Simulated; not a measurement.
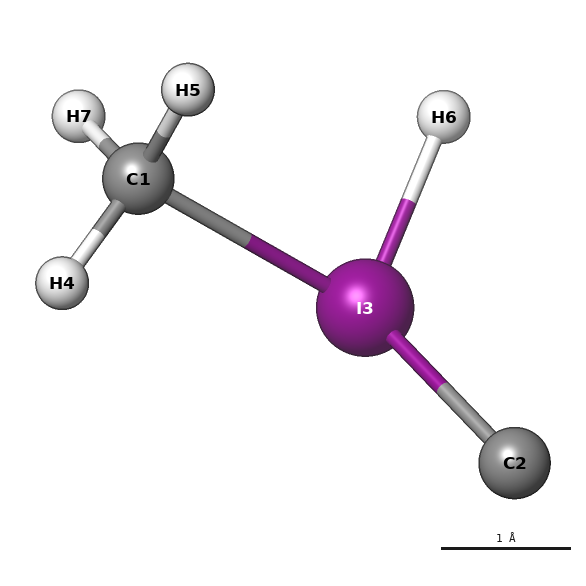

Atoms carry their numbers in the input. State: charge +1, singlet. The geometry was computed by an optimisation with PBE0-D4/def2-TZVP. No frequency run is at hand to confirm it as a minimum.

Which atoms are bonded, and how long are the bonds?

```tsv
bond	length (Å)
C1–I3	2.188
C1–H4	1.088
C1–H5	1.087
C1–H7	1.089
C2–I3	2.021
I3–H6	1.695
```

Time and hardware: the PBE0-D4/def2-TZVP run behind this (7 atoms in its input) needed 48 s on 2 threads of Arm Neoverse V2. The host was shared, so the time is rough. The program was a development build.
